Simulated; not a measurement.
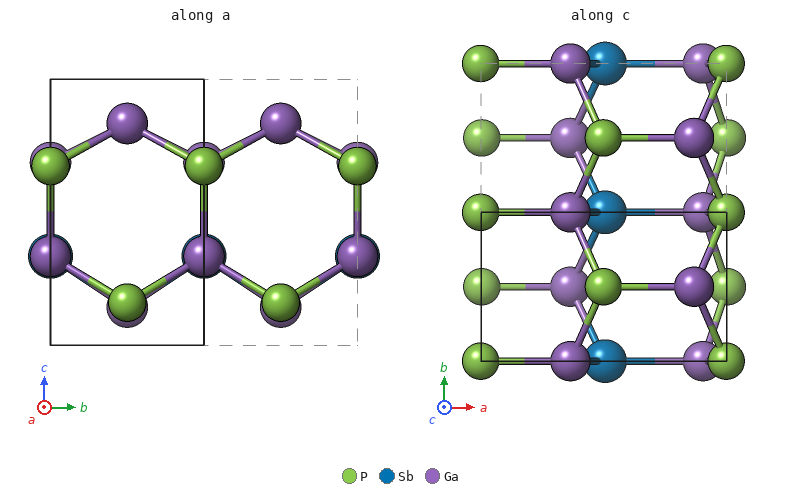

Ball-and-stick drawing of the structure, looking along the a axis and along the c axis. The solid frame is a single conventional unit cell within a 1×2×1 block.

Ga₄SbP₃, space group Pm (No. 6), a = 6.53 Å, b = 3.96 Å, c = 6.87 Å, α = 90.00°, β = 90.04°, γ = 90.00°.

Run with an electronic-structure code, difference of finished runs, DFT, PBE, plane waves, PAW and these settings: wavefunction cutoff 420 eV.

> What is the electronic character?

A semiconductor at this level, with a gap of 0.09 eV.

The structure was taken from a structure type filled with these elements by a generator (whether the compound takes this form wasn't checked). Earlier steps of the study, as a rule a relaxation of our own, may have changed the cell and positions, so they can lie some per cent off the listed ones. It went into a calculation with the program.
